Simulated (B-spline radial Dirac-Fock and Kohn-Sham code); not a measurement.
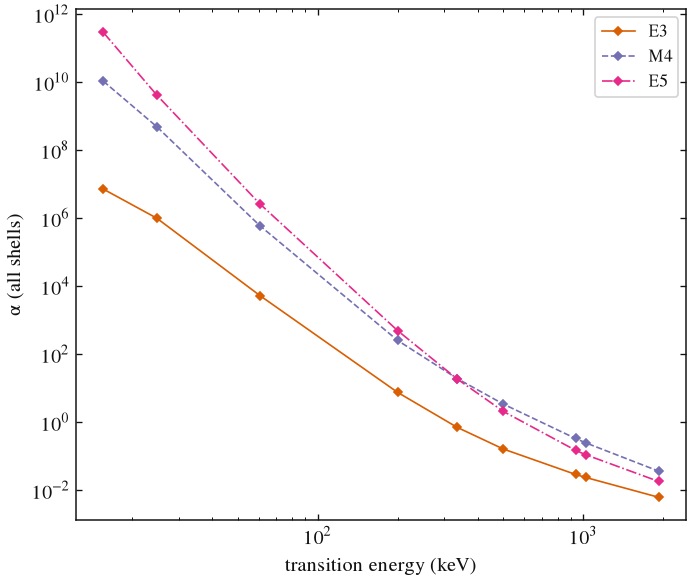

Total internal conversion coefficients against transition energy, at the marked points and joined by straight lines (also across edges). The total sums all shells and leaves out internal pair formation. Species: thorium (Z = 90). Method: a Dirac–Hartree–Slater potential of the neutral atom, no hole, surface-current nucleus (computed with a radial B-spline solver).

> Above what energy does an E3 transition emit more photons than conversion electrons?

Between 200 and 335 keV, where α drops through 1.

> How do the multipoles rank at 1020 keV?

M4 (0.245), E5 (0.110), E3 (0.0235).
